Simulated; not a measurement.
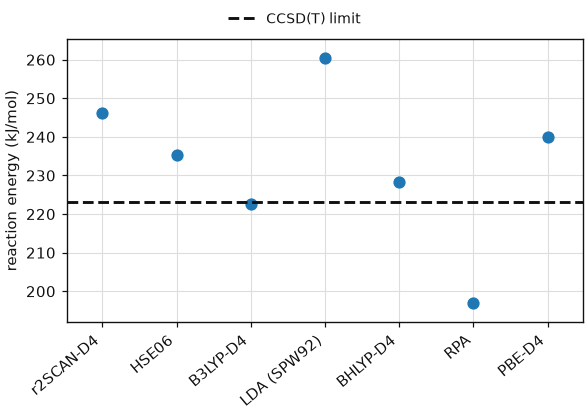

Electronic reaction energy of CH₆Cl₂Si₂ (C[SiH2][SiH](Cl)Cl) → CH₄Cl₂Si (C[SiH](Cl)Cl) + SiH₂ ([SiH2]) [singlet] (SMILES in brackets) at several levels (functionals in def2-TZVPP unless a basis is named), isolated molecules at PBE0-D4 triple-zeta geometries, minima by their frequencies, no zero-point or thermal terms. The line is frozen-core CCSD(T) at the basis limit (MP2 extrapolated from triple and quadruple zeta, plus CCSD(T) less MP2 in a smaller set). RPA holds a correlation term that converges slowly with the basis, so part of the distance to the limit is basis error. No dispersion term is added to HSE06. The limit lies 8.2 kJ/mol from CCSD(T)/def2-TZVPP, so the line itself is uncertain by a part of that.

### What do zero-point energy and temperature add?

Zero-point change −15.1 kJ/mol; at 298.15 K and 1 bar the CCSD(T) limit plus thermal terms gives an enthalpy of reaction of 211.2 and a free energy of 168.5 kJ/mol (harmonic PBE0-D4 modes, ideal gas).

### Which level comes closest to the line (CCSD(T) limit), and which misses most?

Closest B3LYP-D4 (222.7 kJ/mol), against 223.2 kJ/mol; farthest LDA (SPW92) (260.3 kJ/mol).

Note: one conformer of each flexible molecule.
